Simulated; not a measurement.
# ZnS and CdS mixed: the bands of ZnCd₇S₈

An alloy of ZnS and CdS with 87.5 % of CdS (ZnCd₇S₈, 16 atoms in one periodic arrangement; its atoms are relaxed, its cell lies between those of the end members). It has the zinc-blende structure, where CdS usually takes the wurtzite one. The map gives the weight that the alloy's states hold at each wave vector k of the two-atom cell. For this picture levels are drawn 120 meV wide (full width at half height); bright means much weight. Computed with LDA (a plane-wave cutoff of 420 eV and 4 × 4 × 4 k-points). Zero is the highest filled state on the path.

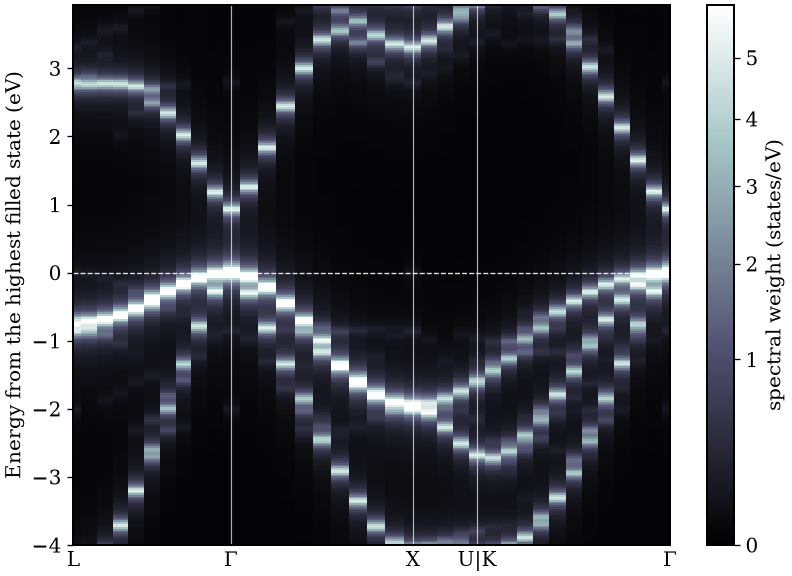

The table counts levels that hold over a fifth of a state; what lies within 0.08 eV is counted together and can hold more than one state. Of the labelled points, Γ has the lowest empty level, at 0.93 eV.

| point | highest filled level (eV) | small-cell states held | lowest empty level (eV) | small-cell states held  |
| --- | --- | --- | --- | --- |
| L | −0.69 | 1.24 | 2.73 | 0.96 |
| Γ | 0.00 | 2.85 | 0.93 | 0.97 |
| X | −1.92 | 0.99 | 3.31 | 0.95 |
| U | −1.58 | 0.92 | 3.98 | 0.88 |
| K | −1.58 | 0.92 | 3.98 | 0.88 |

One arrangement and one direction of each kind are shown; averaging over many would merge split levels into broadened bands. The functional's gaps are too small as a rule. Spin–orbit coupling is left out.

Cost of the run (SCF, states at listed k-points and DOS, LDA, ZnCd7S8, 16 atoms, k-mesh 4×4×4, cutoff 420 eV): 39 s of wall time on 4 threads of Intel Xeon Platinum 8488C (Sapphire Rapids), shared host.
